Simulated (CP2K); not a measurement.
**GeSiH3ClO (SMILES Cl[SiH]1[O][GeH2]1): PM3**

What is the vertical singlet–triplet gap of GeSiH3ClO at PM3? 

The calculation is run with CP2K 2026.2.

6 further runs of the same task are left out: 3 that didn't finish, 3 set aside as unsound or not needed.

## 1. Starting point

GeSiH3ClO: 7 atoms, total charge 0, spin state singlet. As SMILES, `Cl[SiH]1[O][GeH2]1`. Geometry: relaxed at PBE0-D4/def2-TZVP.

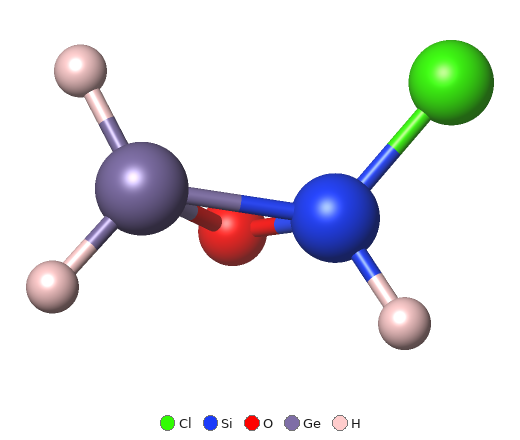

The structure, seen from a chosen angle (chlorine green, silicon blue, oxygen red, germanium purple, hydrogen pink).

## 2. A single-point energy at PM3

The input, gas.inp:

```
&GLOBAL
 PROJECT_NAME gas
 RUN_TYPE ENERGY
 PRINT_LEVEL MEDIUM
&END GLOBAL

&FORCE_EVAL
 METHOD QUICKSTEP
 &DFT
  CHARGE 0
  MULTIPLICITY 1
  &QS
   METHOD PM3
   EPS_DEFAULT 1.0E-10
   &SE
    &COULOMB
     CUTOFF [angstrom] 50
     RC_RANGE [angstrom] 0
    &END COULOMB
    &EXCHANGE
     CUTOFF [angstrom] 50
     RC_RANGE [angstrom] 0
    &END EXCHANGE
   &END SE
  &END QS
  &POISSON
   PERIODIC NONE
   POISSON_SOLVER ANALYTIC
  &END POISSON
  &SCF
   SCF_GUESS ATOMIC
   EPS_SCF 1.0E-07
   MAX_SCF 100
   ADDED_MOS 2
   &DIAGONALIZATION
    ALGORITHM STANDARD
   &END DIAGONALIZATION
   &MIXING
    METHOD DIRECT_P_MIXING
    ALPHA 0.4
   &END MIXING
  &END SCF
  &PRINT
   &MOMENTS
    PERIODIC F
    REFERENCE COM
    MAX_MOMENT 1
   &END MOMENTS
   &MO ON
    ENERGIES T
    OCCUPATION_NUMBERS T
    NDIGITS 6
    &EACH
     QS_SCF 0
    &END EACH
    ADD_LAST NUMERIC
   &END MO
   &HIRSHFELD OFF
   &END HIRSHFELD
  &END PRINT
 &END DFT
 &SUBSYS
  &CELL
   ABC [angstrom] 18.9 20.8 18
   PERIODIC NONE
  &END CELL
  &COORD
   Cl    10.476950     8.018550     9.812650
   Si     9.260950     9.469150     9.055150
   O      9.930050    10.520550     7.999550
   Ge     9.575050    11.660250     9.483850
   H      7.992250     8.815450     8.672550
   H      8.630050    12.781450     9.028750
   H     10.907750    12.217950    10.000450
  &END COORD
 &END SUBSYS
&END FORCE_EVAL
```

Started as:

```bash
$ OMP_NUM_THREADS=1 cp2k.psmp gas.inp > gas.out
```

Log:

```text
CP2K| version string:                                       CP2K version 2026.2
[...]
 GLOBAL| Method name                                                        CP2K
[...]
 GLOBAL| Run type                                                         ENERGY
[...]
                             - Atoms:                                          7
[...]
                             - Spherical basis functions:                     19
[...]
 Number of electrons:                                                         24
[...]
     1 P_Mix/Diag. 0.40E+00    0.0     0.69885652       -26.3529536789 -2.64E+01
[...]
    25 DIIS/Diag.  0.68E-07    0.0     0.00000007       -30.0489486126 -9.59E-14
  *** SCF run converged in    25 steps ***
  Core-core repulsion energy [eV]:                           1074.59658607118922
  Core Hamiltonian energy [eV]:                             -1273.00240378439321
  Two-electron integral energy [eV]:                        -1238.53531493963442
  Electronic energy [eV]:                                   -1892.27006125421053
  Total energy [eV]:                                         -817.67347518302131
  Atomic reference energy [eV]:                               814.76017091031827
  Heat of formation [kcal/mol]:                               -67.18239785239498
[...]
 SE_DIPOLE| Moment [Debye]          2.26800322       0.88996886      -0.81245112
 SE_DIPOLE| Derivative [a.u.]       0.00000000       0.00000000       0.00000000
 ENERGY| Total FORCE_EVAL ( QS ) energy [hartree]            -30.048948612586329
[...]
```

Run time: 1.2 s. Hardware: 1 thread of Intel Xeon at 2.70GHz, shared host; peak memory 0.19 GiB.

## 3. The triplet, same level

The input, run.inp:

```
&FORCE_EVAL
 METHOD QS
 &DFT
  CHARGE 0
  MULTIPLICITY 3
  UKS T
  &QS
   METHOD PM3
   EPS_DEFAULT 1.0E-10
   &SE
    &COULOMB
     CUTOFF [angstrom] 50
     RC_RANGE [angstrom] 0
    &END COULOMB
    &EXCHANGE
     CUTOFF [angstrom] 50
     RC_RANGE [angstrom] 0
    &END EXCHANGE
   &END SE
  &END QS
  &POISSON
   PERIODIC NONE
   POISSON_SOLVER ANALYTIC
  &END POISSON
  &SCF
   SCF_GUESS ATOMIC
   EPS_SCF 1.0E-07
   MAX_SCF 100
   ADDED_MOS 2
   &DIAGONALIZATION
    ALGORITHM STANDARD
   &END DIAGONALIZATION
   &MIXING
    METHOD DIRECT_P_MIXING
    ALPHA 0.4
   &END MIXING
  &END SCF
  &PRINT
   &MOMENTS
    PERIODIC F
    REFERENCE COM
    MAX_MOMENT 1
   &END MOMENTS
   &MO ON
    ENERGIES T
    OCCUPATION_NUMBERS T
    NDIGITS 6
    &EACH
     QS_SCF 0
    &END EACH
    ADD_LAST NUMERIC
   &END MO
   &HIRSHFELD OFF
   &END HIRSHFELD
  &END PRINT
 &END DFT
 &SUBSYS
  &CELL
   ABC [angstrom] 18.9 20.8 18
   PERIODIC NONE
  &END CELL
  &COORD
   Cl    10.476950     8.018550     9.812650
   Si     9.260950     9.469150     9.055150
   O      9.930050    10.520550     7.999550
   Ge     9.575050    11.660250     9.483850
   H      7.992250     8.815450     8.672550
   H      8.630050    12.781450     9.028750
   H     10.907750    12.217950    10.000450
  &END COORD
 &END SUBSYS
&END FORCE_EVAL

&GLOBAL
 PROJECT_NAME run
 RUN_TYPE ENERGY
 PRINT_LEVEL MEDIUM
&END GLOBAL
```

Started as:

```bash
$ OMP_NUM_THREADS=1 cp2k.psmp run.inp > run.out
```

Log:

```text
CP2K| version string:                                       CP2K version 2026.2
[...]
 GLOBAL| Method name                                                        CP2K
[...]
 GLOBAL| Run type                                                         ENERGY
[...]
                             - Atoms:                                          7
[...]
                             - Spherical basis functions:                     19
[...]
 Number of electrons:                                                         13
[...]
     1 P_Mix/Diag. 0.40E+00    0.0     0.45801745       -26.3529536789 -2.64E+01
[...]
    30 DIIS/Diag.  0.13E-06    0.0     0.00000008       -30.0130589305 -2.91E-13
  *** SCF run converged in    30 steps ***
  Core-core repulsion energy [eV]:                           1074.59658607118922
  Core Hamiltonian energy [eV]:                             -1268.10333217784660
  Two-electron integral energy [eV]:                        -1246.38024232065095
  Electronic energy [eV]:                                   -1891.29345333817218
  Total energy [eV]:                                         -816.69686726698296
  Atomic reference energy [eV]:                               814.76017091031827
  Heat of formation [kcal/mol]:                               -44.66128250723638
[...]
 SE_DIPOLE| Moment [Debye]          1.42877043      -1.77874249      -0.19449245
 SE_DIPOLE| Derivative [a.u.]       0.00000000       0.00000000       0.00000000
 ENERGY| Total FORCE_EVAL ( QS ) energy [hartree]            -30.013058930489066
[...]
```

Run time: 1.6 s. Hardware: 1 thread of Intel Xeon at 2.70GHz, shared host; peak memory 0.19 GiB.

## 4. What came out

At PM3:

```
                                        quantity           value
                           singlet: total energy    -30.04895 Eh
                          singlet: dipole moment          2.57 D
                            singlet: HOMO energy        -9.08 eV
                            singlet: LUMO energy        -2.26 eV
                          singlet: HOMO–LUMO gap         6.82 eV
                      singlet: heat of formation  -67.2 kcal/mol
                           triplet: total energy    -30.01306 Eh
                          triplet: dipole moment          2.29 D
     triplet: HOMO energy (highest over α and β)        -7.69 eV
      triplet: LUMO energy (lowest over α and β)        -2.97 eV
                      triplet: heat of formation  -44.7 kcal/mol
vertical energy of the triplet above the singlet        0.977 eV
```

At this shape the triplet lies 0.98 eV (22.5 kcal/mol) above the singlet.
